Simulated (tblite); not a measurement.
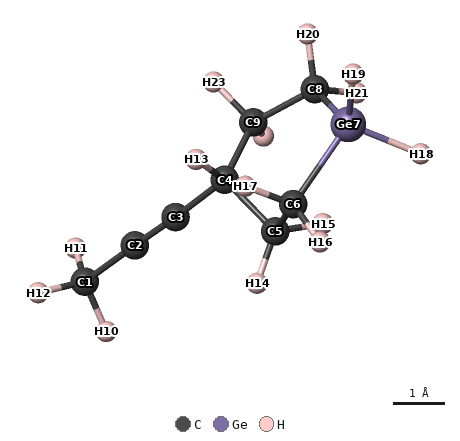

This is the input geometry for a relaxation of C$_{8}$H$_{14}$Ge. The picture is a ball-and-stick view, seen from a free direction.

Level of theory: tblite 0.8.0, GFN2-xTB geometry optimisation, gas phase.

```xyz
23

C     4.3011    0.1597   -0.1563
C     2.8142    0.0300   -0.2034
C     1.6185   -0.0810   -0.2219
C     0.1478   -0.1810   -0.2914
C    -0.3309   -0.7397    1.0456
C    -1.5420   -1.5948    0.6730
Ge   -2.8732   -0.2317    0.1982
C    -1.9177    1.2569   -0.5330
C    -0.4470    1.0840   -0.7157
H     4.6497    0.1785    0.9081
H     4.5294    1.0971   -0.6709
H     4.7767   -0.7151   -0.6384
H    -0.0861   -0.9501   -1.0690
H     0.4294   -1.2726    1.6091
H    -0.7740    0.1369    1.5927
H    -1.8559   -2.2507    1.4966
H    -1.2815   -2.1651   -0.2549
H    -3.4771    0.2116    1.5717
H    -4.0087   -0.7886   -0.6616
H    -2.4170    1.5407   -1.4801
H    -2.0794    2.1544    0.1385
H     0.0755    1.9475   -0.2416
H    -0.2566    1.2002   -1.8120
```

Where does the relaxation end?

Answer. Over 123 geometry steps the energy falls by 0.948 eV. The atom that moves furthest after the best rigid fit is H21 (1.14 Å). Largest moves by element: H 1.14 Å, C 0.39 Å, Ge 0.31 Å. Some distances before and after: C4–C9 1.461 → 1.537 Å, Ge7–C8 1.914 → 1.975 Å, Ge7–H18 1.565 → 1.507 Å, C1–C2 1.493 → 1.448 Å. Among the angles between lasting bonds that change: C4–C5–C6 103.9° → 112.9°, C5–C6–Ge7 102.0° → 109.4°, Ge7–C8–C9 116.7° → 109.4°. The run took 1 s on 1 thread of Arm Neoverse V2 (shared host).

Final geometry:

```xyz
23

C     4.2660    0.2956   -0.1330
C     2.8321    0.1131   -0.2145
C     1.6467   -0.0467   -0.2894
C     0.2030   -0.2163   -0.3595
C    -0.2719   -1.0118    0.8662
C    -1.6998   -1.5312    0.7195
Ge   -2.9219   -0.0122    0.4049
C    -1.9227    1.0927   -0.8919
C    -0.4570    1.1669   -0.4730
H     4.5787    0.3355    0.9104
H     4.5518    1.2263   -0.6228
H     4.7774   -0.5325   -0.6235
H    -0.0316   -0.7931   -1.2649
H     0.4093   -1.8546    1.0207
H    -0.2000   -0.3706    1.7496
H    -1.9737   -2.1015    1.6079
H    -1.7522   -2.2169   -0.1292
H    -3.1683    0.7485    1.6818
H    -4.2736   -0.4380   -0.1081
H    -1.9950    0.6387   -1.8826
H    -2.3319    2.1001   -0.9735
H    -0.3729    1.6757    0.4916
H     0.1028    1.7595   -1.2035
```

After the run, drawn alike:

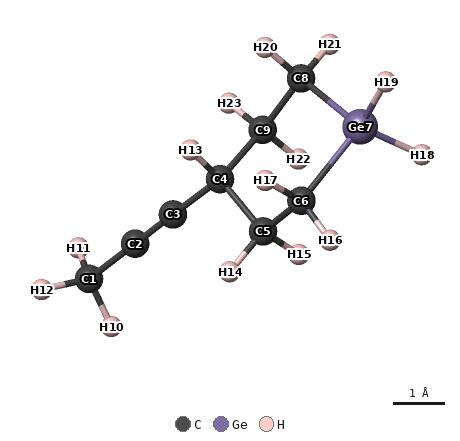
